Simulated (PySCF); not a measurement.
# C$_{4}$H$_{5}$F$_{3}$O$_{2}$ (SMILES CC(=[O+])OCC(F)(F)F) (charge +1, doublet): what the fields show

The calculation's input:

```
{"job": {"kind": "sp", "xc": "wB97X", "basis": "ma-def2-TZVP", "d3": "d3bj", "grid": 2}, "charge": 1, "multiplicity": 2}
C     -2.391707     0.119689    -0.399555
C     -0.999665    -0.380431    -0.258019
O     -0.639791    -1.216222    -1.117967
O     -0.257803     0.025414     0.692047
C      1.124627    -0.405392     0.819424
C      1.998299     0.505547    -0.038211
F      1.963662     1.747254     0.400650
F      3.230544     0.051506    -0.021919
F      1.531233     0.488987    -1.293068
H     -2.953213    -0.425778    -1.170970
H     -2.875532     0.009763     0.585725
H     -2.311501     1.185176    -0.679505
H      1.364496    -0.291729     1.882632
H      1.229508    -1.452843     0.500275
```

Run with:

```sh
OMP_NUM_THREADS=1 python redox_run.py task.json out
```

Geometry: PBE0-D3(BJ)/def2-SVP.

Level of theory: PySCF, DFT single point, gas phase, functional wB97X.

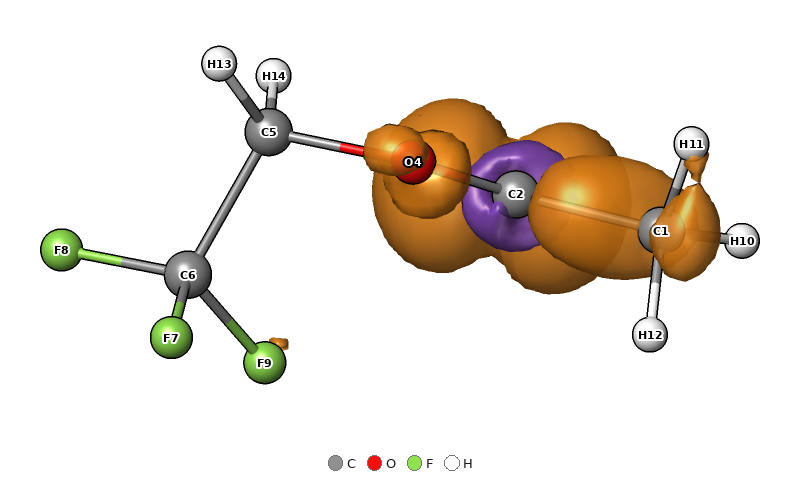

Figure 1. Isosurfaces of the spin density at +0.03 (orange) and −0.03 e/Å³ (purple), seen across its widest extent.

Describe the spin distribution.

Answer. The unpaired spin (1 electron) lies mostly on O3 (about 0.8) and C1 (about 0.1), in electrons by Hirshfeld's partition.

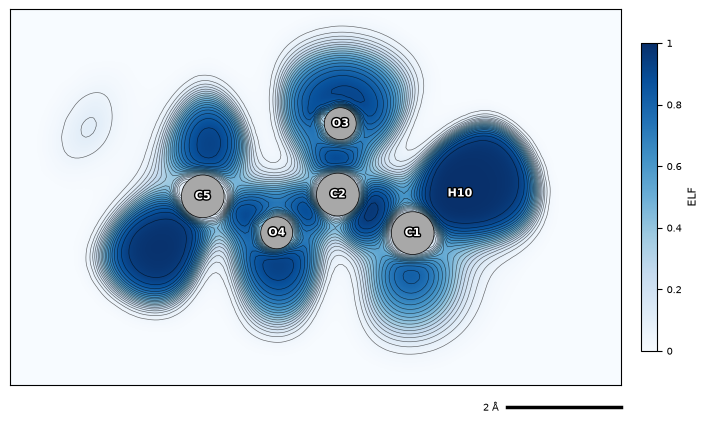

Figure 2. Electron localisation function on the plane of atoms C2, O4 and C5. Grey discs cover the atomic cores.

Describe what can be read from this map.

Answer.
- The plane passes through C, O and H nuclei.
- C–O (1.25 Å): the ELF peaks at about 0.90 between the atoms: a polar covalent bond.
- C–C (1.49 Å): the ELF peaks at about 0.95 between the atoms (localised, covalent bonding).
- C–H (1.10 Å): the ELF climbs to about 1 towards the hydrogen, as it does in any bond to H; a covalent bond by its length.
- The ELF also peaks beside O4 and O3, away from the bonds: non-bonding electrons, paired or unpaired.

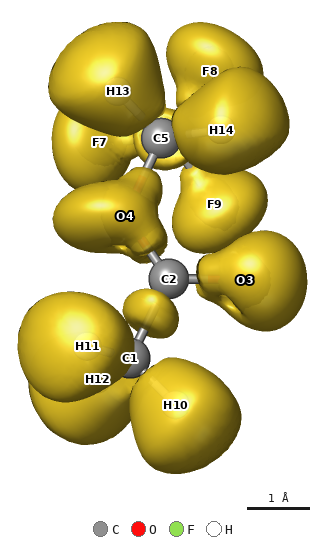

Figure 3. Isosurface of the ELF at 0.75 (yellow), seen at an oblique angle. Core shells and regions of very low density are left out.

Where are the electrons localised?

Answer. The ELF exceeds this value in two regions between bonded C–C atoms (shared pairs), five regions around hydrogen nuclei, three regions on F in which the atom's valence shell and bonds are merged and two regions on O in which the atom's valence shell and bonds are merged. Along the contacts the grid gives the following. C–F (1.31 Å): the ELF peaks at about 0.85 between the atoms (a shared but strongly polarised pair).

Time and hardware: a run of the PySCF calculation behind this (14 atoms in its input) needed 1.8 min of wall time on one thread of Intel Xeon Platinum 8488C, with a peak memory of 1.7 GiB. The host was shared, so the time is rough.
